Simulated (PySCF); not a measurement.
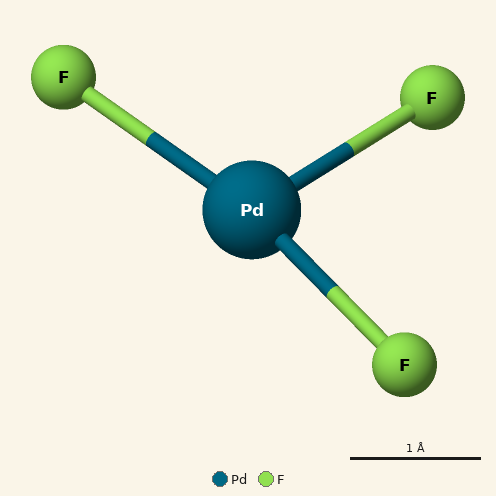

Ball-and-stick drawing of a structure.

Charge −1, singlet.

Question: What is the molecular formula?

Answer: PdF₃⁻, 4 atoms: 1 palladium and 3 fluorine.

Question: How many atoms are distinct by symmetry?

Answer: 3: 1 Pd, 1 F, 2 F.

Question: How many bonds of each kind are drawn?

Answer: 3 F–Pd. Sticks follow a distance rule.

Question: What is the point group of this geometry?

Answer: C2v.

The parts below concern this one geometry. Atoms keep their numbers from picture to picture. The geometry was computed by an optimisation with PBE0/def2-SVPD with core potentials.

## Vibrations

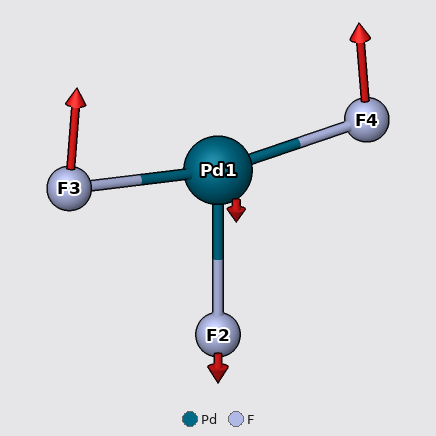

The arrows show one normal mode. Harmonic vibrations computed with RKS-based PBE0, Pd def2-SVPD with ECP28, F def2-SVPD; scalar-relativistic core potentials; density fitting (PySCF 2.14.0) at a stationary point of the same level.

Question: Describe the motion.

Answer: Mostly F–Pd–F bending.

Question: Estimate its harmonic wavenumber.

Answer: 203 cm⁻¹, symmetry a1 in C2v, infrared intensity 16 km/mol; it is mode 3 of 6 counted from the lowest.

## Thermal motion

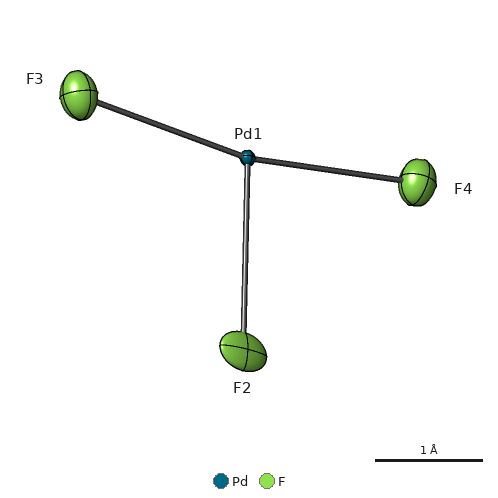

Displacement ellipsoids at the 50 % level, enlarged 3 times, from the internal vibrations of the free molecule (harmonic, no overall translation or rotation; no half-axis is drawn under 0.075 Å). Vibrations computed with RKS-based PBE0, Pd def2-SVPD with ECP28, F def2-SVPD; scalar-relativistic core potentials; density fitting (PySCF 2.14.0). Temperature: 0 K (zero-point motion alone).

Question: Which atom has the largest mean-square displacement?

Answer: F3, F4, with U_eq = 0.0019 Å².

Give the displacement parameters, one line for each set of equivalent atoms.

```csv
atom,U_eq (Å²),rms amplitudes (Å)
Pd1,0.00019,"0.012, 0.014, 0.016"
F2,0.0017,"0.008, 0.041, 0.057"
"F3, F4",0.0019,"0.039, 0.040, 0.051"
```

## Charges

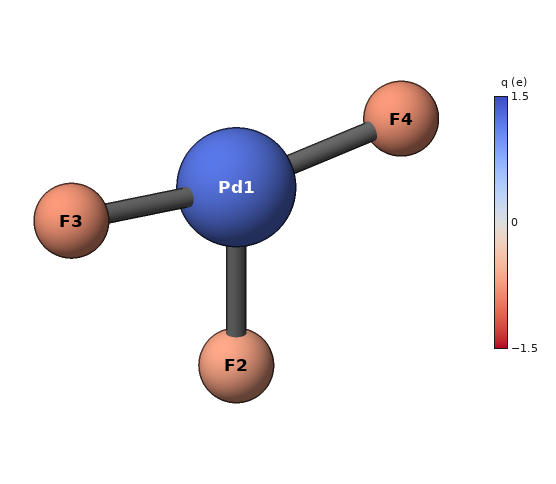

Atoms are coloured by their atomic polar tensor charges. Level of theory: RKS-based PBE0, Pd def2-SVPD with ECP28, F def2-SVPD; scalar-relativistic core potentials; density fitting (PySCF 2.14.0).

List the atomic polar tensor charges.

| atom | value (e) |
| --- | --- |
| Pd1 | 1.23 |
| F2 | −0.68 |
| F3 | −0.77 |
| F4 | −0.77 |

The search tried a few shapes and spins; others may lie lower.

The PySCF run behind this (4 atoms in its input) took 32 s of wall time on 4 threads (processor not recorded).
